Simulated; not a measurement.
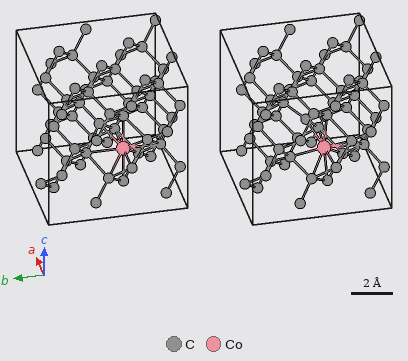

Two geometries of a defect cell of composition C$_{64}$Co (cell charge +1), drawn at one scale. One is the start of a relaxation, the other its converged end. A ball-and-stick model of the cell of the calculation (origin shifted), seen from a free direction.

Theory: DFT, HSE06, PAW, plane waves. Set-up: plane-wave cutoff 420 eV; k-point mesh 1 × 1 × 1; mesh shifted by (0.25, 0.25, 0.25); collinear spin; atoms relaxed in a fixed cell; force threshold 0.03 eV/Å; at most 80 steps.

### Which one is relaxed?

The left one is the relaxed one. A C atom moves most: 0.26 Å along [−1 1 −1]. By element the largest moves are C 0.26 Å, Co 0.16 Å. The cell doesn't change. Near-neighbour distances that change, for instance: C–C 2.115 → 1.669 Å, C–C 1.530 → 1.686 Å, C–Co 2.026 → 1.904 Å, C–C 1.551 → 1.669 Å. Among the angles between lasting bonds that change: C–C–Co 157.8° → 180.0°, C–C–C 96.5° → 107.0°, C–C–Co 170.1° → 178.8°. After 7 geometry steps the energy has fallen by 0.122 eV per cell of the calculation. The largest force component goes from 0.61 to 0.018 eV/Å. The run took 18 min on 7 threads of Arm Neoverse-V2, peak memory 2 GiB.

Limits of the set-up: the periodic images lie only 7.1 Å apart, so the values are limited by the cell's size; the cell is charged, on a uniform background, and energies carry no finite-size correction.
